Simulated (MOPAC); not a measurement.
# CH3ClF2Si (SMILES F[SiH](F)CCl) at PM6-D3H4X (COSMO hexane)

Aim: the vertical electron affinity of CH3ClF2Si at PM6-D3H4X (COSMO hexane), from 2 runs. 

The calculation is run with MOPAC 23.2.5.

8 further runs of the same task are left out: 2 that didn't finish, 6 set aside as unsound or not needed.

## Step 1: The molecule

The species is CH3ClF2Si (8 atoms), meant as a singlet with charge 0. SMILES: `F[SiH](F)CCl`. The shape is that of a GFN2-xTB optimisation. This is one conformer, not always the lowest.

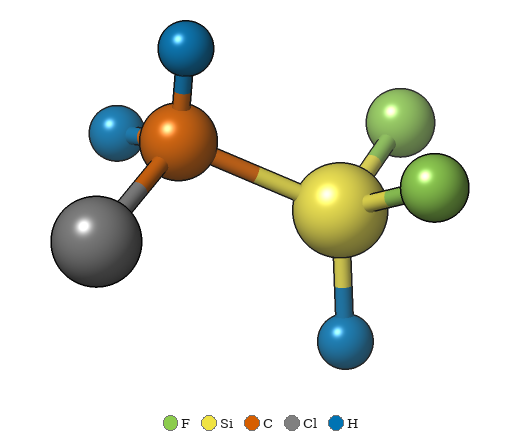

Viewed from a chosen angle; fluorine green, silicon yellow, carbon orange, chlorine grey, hydrogen blue.

## Step 2: Energy and gradient at PM6-D3H4X (COSMO hexane)

Contents of mol.sdf:

```

     RDKit          3D

  8  7  0  0  0  0  0  0  0  0999 V2000
   -0.1127   -1.1173    1.7863 F   0  0  0  0  0  0  0  0  0  0  0  0
    0.4864   -0.0219    0.7883 Si  0  0  0  0  0  4  0  0  0  0  0  0
    1.9049   -0.6415    0.4105 F   0  0  0  0  0  0  0  0  0  0  0  0
   -0.6179    0.0005   -0.7558 C   0  0  0  0  0  0  0  0  0  0  0  0
   -0.1207    1.3079   -1.8788 Cl  0  0  0  0  0  0  0  0  0  0  0  0
    0.6764    1.2212    1.4871 H   0  0  0  0  0  0  0  0  0  0  0  0
   -1.6642    0.1815   -0.5184 H   0  0  0  0  0  0  0  0  0  0  0  0
   -0.5521   -0.9305   -1.3192 H   0  0  0  0  0  0  0  0  0  0  0  0
  2  1  1  0
  3  2  1  0
  4  2  1  0
  5  4  1  0
  6  2  1  0
  7  4  1  0
  8  4  1  0
M  END
$$$$
```

Contents of calc.mop:

```
PM6-D3H4X GRADIENTS 1SCF CHARGE=0 SINGLET EPS=1.88 AUX(PRECISION=6) T=10M THREADS=1


F  -0.11270 1 -1.11730 1  1.78630 1
Si  0.48640 1 -0.02190 1  0.78830 1
F   1.90490 1 -0.64150 1  0.41050 1
C  -0.61790 1  0.00050 1 -0.75580 1
Cl -0.12070 1  1.30790 1 -1.87880 1
H   0.67640 1  1.22120 1  1.48710 1
H  -1.66420 1  0.18150 1 -0.51840 1
H  -0.55210 1 -0.93050 1 -1.31920 1
```

Started as:

```console
obabel mol.sdf -omop -xk "PM6-D3H4X GRADIENTS 1SCF CHARGE=0 SINGLET EPS=1.88 AUX(PRECISION=6) T=10M THREADS=1" -O calc.mop
mopac calc.mop
```

calc.out (excerpt; [...] marks lines left out):

```text
MOPAC v23.2.5
PM6-D3H4X CALCULATION RESULTS
[...]
           Empirical Formula: C H3 F2 Si Cl  =     8 atoms
      MOLECULAR POINT GROUP   :   C1
[...]
     SCF FIELD WAS ACHIEVED
[...]
          FINAL HEAT OF FORMATION =       -202.21788 KCAL/MOL =    -846.07960 KJ/MOL
          VAN DER WAALS AREA      =        124.94 SQUARE ANGSTROMS
          DIELECTRIC ENERGY       =         -0.06338 EV
          COSMO AREA              =        124.94 SQUARE ANGSTROMS
          COSMO VOLUME            =        115.70 CUBIC ANGSTROMS
          GRADIENT NORM           =         47.47988          =       16.78667 PER ATOM
          IONIZATION POTENTIAL    =         10.331890 EV
          HOMO LUMO ENERGIES (EV) =        -10.332 -0.137
          NO. OF FILLED LEVELS    =         16
          MOLECULAR WEIGHT        =        116.5700         POINT GROUP:  C1
[...]
                             CARTESIAN COORDINATES
   1    F       -0.112700000    -1.117300000     1.786300000
   2   Si        0.486400000    -0.021900000     0.788300000
   3    F        1.904900000    -0.641500000     0.410500000
   4    C       -0.617900000     0.000500000    -0.755800000
   5   Cl       -0.120700000     1.307900000    -1.878800000
   6    H        0.676400000     1.221200000     1.487100000
   7    H       -1.664200000     0.181500000    -0.518400000
   8    H       -0.552100000    -0.930500000    -1.319200000
           Empirical Formula: C H3 F2 Si Cl  =     8 atoms
      MOLECULAR POINT GROUP   :   C1
[...]
              NET ATOMIC CHARGES AND DIPOLE CONTRIBUTIONS
  ATOM NO.   TYPE          CHARGE      No. of ELECS.   s-Pop       p-Pop       d-Pop
    1          F          -0.309763        7.3098     1.93254     5.37723
    2         Si           0.770894        3.2291     1.03640     1.07691     1.11580
    3          F          -0.306146        7.3061     1.93163     5.37451
    4          C          -0.443560        4.4436     1.12440     3.31916
    5         Cl          -0.132108        7.1321     1.99021     5.13584     0.00606
    6          H           0.042878        0.9571     0.95712
    7          H           0.188354        0.8116     0.81165
    8          H           0.189450        0.8105     0.81055
 DIPOLE           X         Y         Z       TOTAL
 POINT-CHG.    -1.308     1.263     1.097     2.123
 HYBRID        -0.160    -0.878    -0.737     1.158
 SUM           -1.468     0.385     0.359     1.560
[...]
 * JOB ENDED NORMALLY *
[...]
```

Run time: 0.06 s. Hardware: 1 thread of Arm Neoverse N1, shared host.

## Step 3: The doublet anion, same level

mol.sdf is that of step 2.

Edit calc.mop of step 2 so:

```diff
@@ -1,2 +1,2 @@
-PM6-D3H4X GRADIENTS 1SCF CHARGE=0 SINGLET EPS=1.88 AUX(PRECISION=6) T=10M THREADS=1
+PM6-D3H4X CHARGE=-1 UHF GRADIENTS EPS=1.88 1SCF AUX(PRECISION=9) THREADS=1
```

Started as:

```console
obabel mol.sdf -omop -xk "PM6-D3H4X CHARGE=-1 UHF GRADIENTS EPS=1.88 1SCF AUX(PRECISION=9) THREADS=1" -O calc.mop
mopac calc.mop
```

calc.out (excerpt; [...] marks lines left out):

```text
MOPAC v23.2.5
PM6-D3H4X CALCULATION RESULTS
[...]
           Empirical Formula: C H3 F2 Si Cl  =     8 atoms
      MOLECULAR POINT GROUP   :   C1
[...]
     SCF FIELD WAS ACHIEVED
[...]
          FINAL HEAT OF FORMATION =       -230.70251 KCAL/MOL =    -965.25928 KJ/MOL
          VAN DER WAALS AREA      =        124.94 SQUARE ANGSTROMS
          DIELECTRIC ENERGY       =         -0.92383 EV
          COSMO AREA              =        124.94 SQUARE ANGSTROMS
          COSMO VOLUME            =        115.70 CUBIC ANGSTROMS
          GRADIENT NORM           =        114.57237          =       40.50745 PER ATOM
          IONIZATION POTENTIAL    =          2.379627 EV
          ALPHA SOMO LUMO (EV)    =         -2.380  3.146
          BETA  SOMO LUMO (EV)    =         -6.572  3.296
          NO. OF ALPHA ELECTRONS  =         17
          NO. OF BETA  ELECTRONS  =         16
          MOLECULAR WEIGHT        =        116.5700         POINT GROUP:  C1
[...]
              NET ATOMIC CHARGES AND DIPOLE CONTRIBUTIONS
  ATOM NO.   TYPE          CHARGE      No. of ELECS.   s-Pop       p-Pop       d-Pop
    1          F          -0.335820        7.3358     1.93461     5.40121
    2         Si           0.087123        3.9129     1.09531     1.36413     1.45343
    3          F          -0.333895        7.3339     1.93096     5.40294
    4          C          -0.309396        4.3094     1.11929     3.19011
    5         Cl          -0.423928        7.4239     1.99038     5.42811     0.00544
    6          H           0.059243        0.9408     0.94076
    7          H           0.130938        0.8691     0.86906
    8          H           0.125736        0.8743     0.87426
 DIPOLE           X         Y         Z       TOTAL
 POINT-CHG.    -1.273     0.586     0.538     1.502
 HYBRID         0.339    -1.615     0.158     1.658
 SUM           -0.934    -1.029     0.696     1.555
[...]
                    (S**2)  =    0.754199
[...]
 * JOB ENDED NORMALLY *
[...]
```

Wall time 0.1 s (1 thread of Arm Neoverse N1, shared host).

## Step 4: Summary of results

At PM6-D3H4X (COSMO hexane):

| quantity | value |
| --- | --- |
| singlet CH3ClF2Si: dipole moment | 1.56 D |
| singlet CH3ClF2Si: HOMO energy | -10.33 eV |
| singlet CH3ClF2Si: LUMO energy | -0.14 eV |
| singlet CH3ClF2Si: HOMO–LUMO gap | 10.20 eV |
| singlet CH3ClF2Si: heat of formation at this unrelaxed shape | -202.2 kcal/mol |
| singlet CH3ClF2Si: largest force on an atom | 1.167 eV/Å |
| doublet anion: HOMO energy (over α and β) | -2.38 eV |
| doublet anion: LUMO energy (over α and β) | 3.15 eV |
| doublet anion: heat of formation at this unrelaxed shape | -230.7 kcal/mol |
| doublet anion: ⟨S²⟩ | 0.754 |
| doublet anion: largest force on an atom | 3.442 eV/Å |
| vertical electron affinity (to the doublet anion) | 1.235 eV |

What this shows: At fixed nuclei the extra electron is bound by 1.24 eV (119 kJ/mol). The largest force (singlet CH3ClF2Si) is 1.17 eV/Å: the shape isn't a stationary point for this species at this level. A minimal valence basis can't be trusted even for the sign of an electron affinity.
